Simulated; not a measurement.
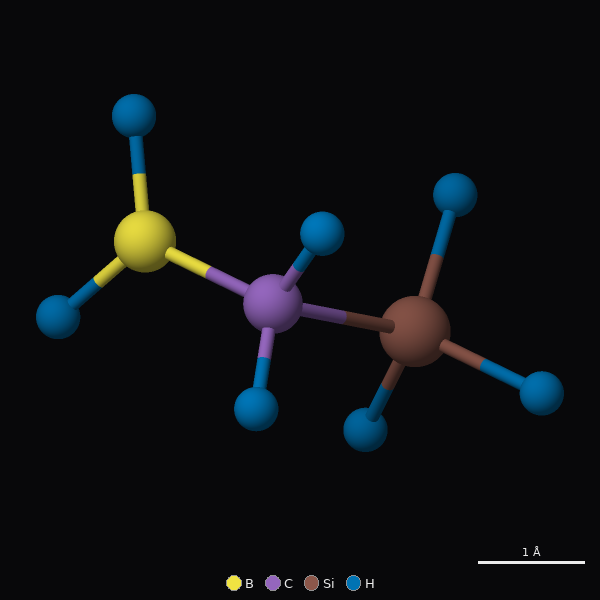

Simulated data, not a measurement (program: the program).

### What is the molecular formula?

CH7BSi, 10 atoms: 1 carbon, 7 hydrogen, 1 boron and 1 silicon.

### Which point group does it belong to?

Cs.

Run time: the PBE0-D4/def2-TZVP run behind this (10 atoms in its input) took 17 s of wall time on 2 threads of Arm Neoverse V1. The host was shared, and the program was a development build.
